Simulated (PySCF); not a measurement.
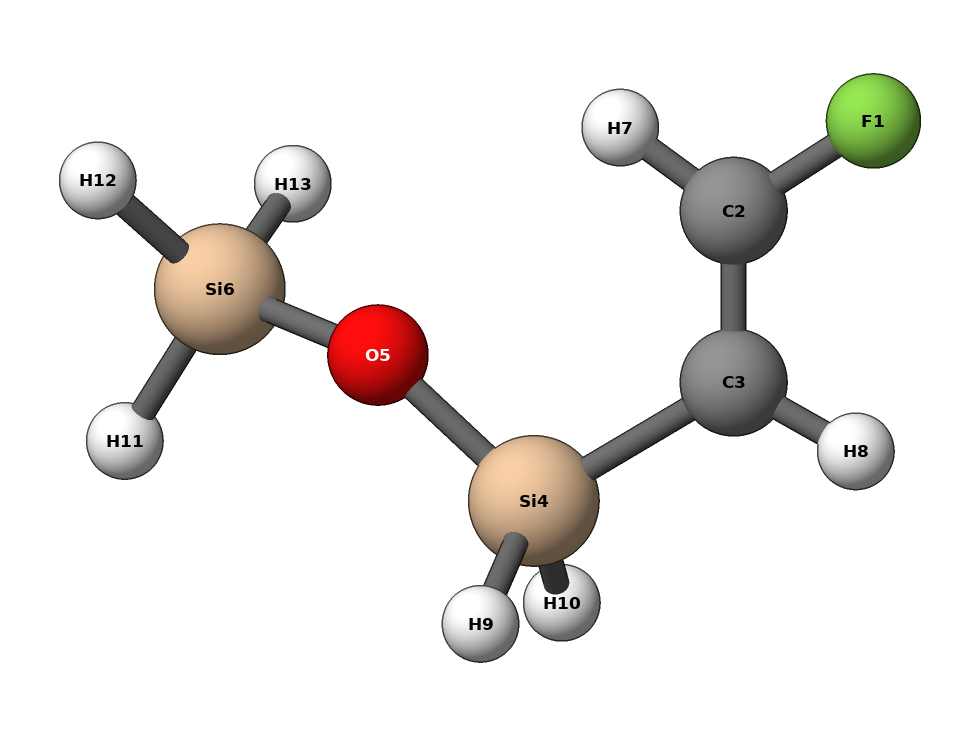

The computed structure is the end point of a PBE0-D3(BJ)/def2-SVP optimisation. No frequency run is at hand to confirm it as a minimum. Level of theory: GIAO OPBE/pcSseg-1 NMR shielding, non-relativistic, gas phase (PySCF 2.14.0). Principal shieldings σ11 ≤ σ22 ≤ σ33, span Ω = σ33 − σ11, skew κ = 3(σiso − σ22)/Ω.

Give the shielding tensors of the O atoms.

```csv
atom,σ11,σ22,σ33,σiso,Ω,κ
O5,274.3,360.2,369.9,334.8,95.6,−0.80
```

Shieldings and span in ppm.

The OPBE/pcSseg-1 NMR shielding run behind this (13 atoms in its input) took 20 s (wall time) on one thread of Arm Neoverse V1, with a peak memory of 0.8 GiB. The host was shared with other jobs.
